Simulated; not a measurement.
**CH7LiN2Si: density, localisation and related maps**

Input

```
crystal:
  periodic: [false, false, false]
  atoms:
    - {symbol: C, position_ang: [-1.555135, -1.747115, 0.927297]}
    - {symbol: Li, position_ang: [-1.966542, 0.917714, -1.910524]}
    - {symbol: "N", position_ang: [-1.741414, 1.177692, -0.189223]}
    - {symbol: "N", position_ang: [0.772254, -0.124856, 0.504610]}
    - {symbol: Si, position_ang: [-0.875073, -0.266201, -0.025300]}
    - {symbol: H, position_ang: [-1.876398, 1.759386, 0.634135]}
    - {symbol: H, position_ang: [-0.998345, -0.700256, -1.529648]}
    - {symbol: H, position_ang: [-0.941627, -2.651037, 0.770428]}
    - {symbol: H, position_ang: [-1.573599, -1.536789, 2.009768]}
    - {symbol: H, position_ang: [-2.583839, -1.974426, 0.605898]}
    - {symbol: H, position_ang: [1.324866, -0.927939, 0.786957]}
    - {symbol: H, position_ang: [1.355464, 0.639051, 0.179456]}
basis:
  gaussian: {orbitals: def2-TZVPD}
hamiltonian: {xc: pbe0}
output: {forces: true, orbitals: {seedname: orbitals}}
```

Command:

```sh
dft run input.yaml --threads 2 --pin off --max-ram 4350MiB --events-out events.jsonl --progress --plain --runs-dir runs
```

Geometry: B3LYP-D3(BJ)/def2-SVP.

All numbers below come from isolated molecule in a Gaussian basis; Kohn-Sham density functional theory, functional PBE0.

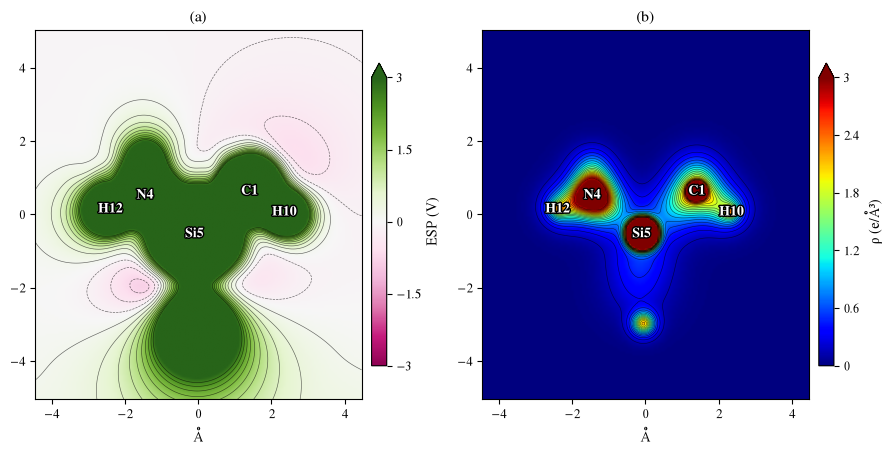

Figure 1. (a) electrostatic potential; (b) electron density on the plane of atoms C1, Si5 and N4.

Read the bonding off the picture.

Answer. The section cuts through C, N, Si and H sites.
C–Si (1.89 Å): ρ at the midpoint is about 0.95 e/Å³.
N–H (1.01 Å): ρ is about 2.8 e/Å³ halfway.
Si–N (1.74 Å): ρ at the midpoint is about 1.1 e/Å³.
C–H (1.10 Å): ρ is about 1.9 e/Å³ halfway.
In this plane, outside the dense part of the molecule, the potential is most negative (−0.8 V) near N3, which lies off the plane.

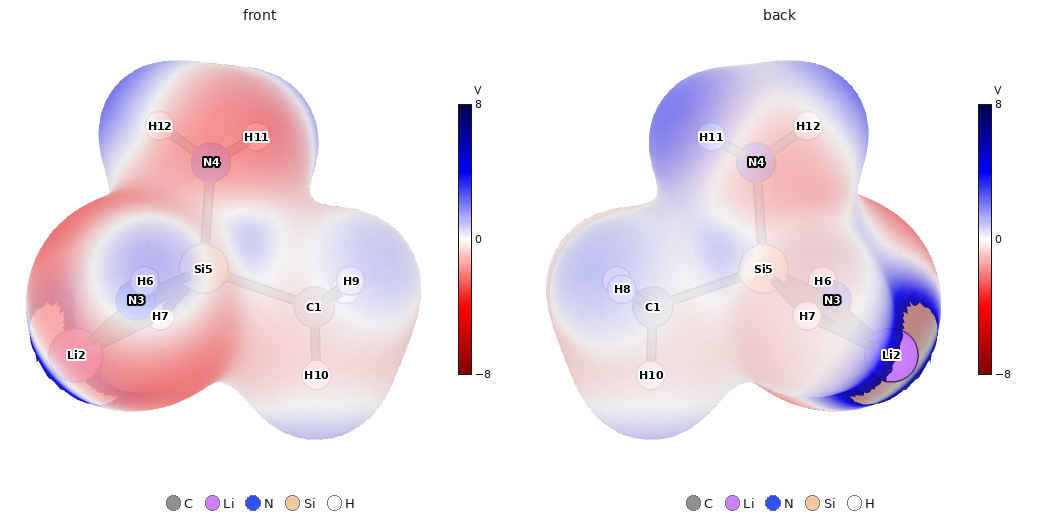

Figure 2. The electrostatic potential painted on the density surface at 0.004 e/bohr³, seen from the front and from behind; red is negative and blue positive.

Which sites attract a positive test charge, and which a negative one?

Answer. A positive charge is drawn to the negative regions and a negative charge to the positive ones. The most negative region (about −2.1 V) lies over N3, the most positive (about +6.1 V) over Li2. N3 is a likely acceptor of a hydrogen bond.

Run time: the run behind this (12 atoms in its input) took 8.1 s of wall time on 2 threads of Arm Neoverse V1. The host was shared with other jobs. The program was a development build.
